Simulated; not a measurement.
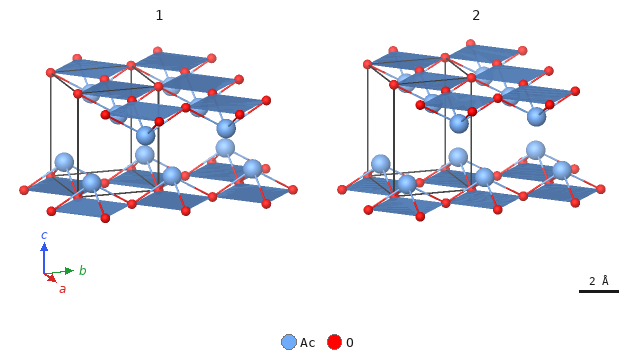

Two geometries of a crystal of AcO (built on the PbO type) (coarse preliminary run), drawn at one scale. One is the start of a relaxation, the other its converged end. A polyhedral model of the cell of the calculation, repeated 2 × 2 × 1 with one cell outlined, seen slightly off an axis.

Method: DFT PBEsol, scalar-relativistic, plane waves, PAW. Settings: plane-wave cutoff 600 eV; k-point mesh 4 × 4 × 4; occupations gaussian; smearing width 0.05 eV; no spin polarisation; cell relaxed at fixed volume; force threshold 0.04 eV/Å; at most 40 steps.

Which of the two is the end point?

Answer. Structure 2 is the relaxed one. After 4 accepted moves (5 points after the start) the energy has fallen by 233 meV per atom. The largest force component goes from 3.3 to 0.018 eV/Å. Pressure: −4.97 GPa at the start and 2.78 GPa at the end. At 1 point the geometry stayed and the basis and grid were re-selected for the new cell (energy shift of less than 0.05 meV per atom at most each time). The largest moves relative to the cell, 0.23 Å, are those of Ac atoms. O stays in place. The drawn cell changes at constant volume: a = b 4.417 → 4.251 Å (−3.8 %), c 5.566 → 6.009 Å (+8.0 %). Near-neighbour distances that change, for instance: Ac–O 2.572 → 2.439 Å. Among the angles between lasting bonds that change: O–Ac–O 118.3° → 121.3°, Ac–O–Ac 118.3° → 121.3°. The space group stays P4/nmm (No. 129). Cost: 13 s on 4 threads of Intel(R) Xeon(R) Platinum 8488C (Sapphire Rapids), on a shared host, peak memory 0.77 GiB.
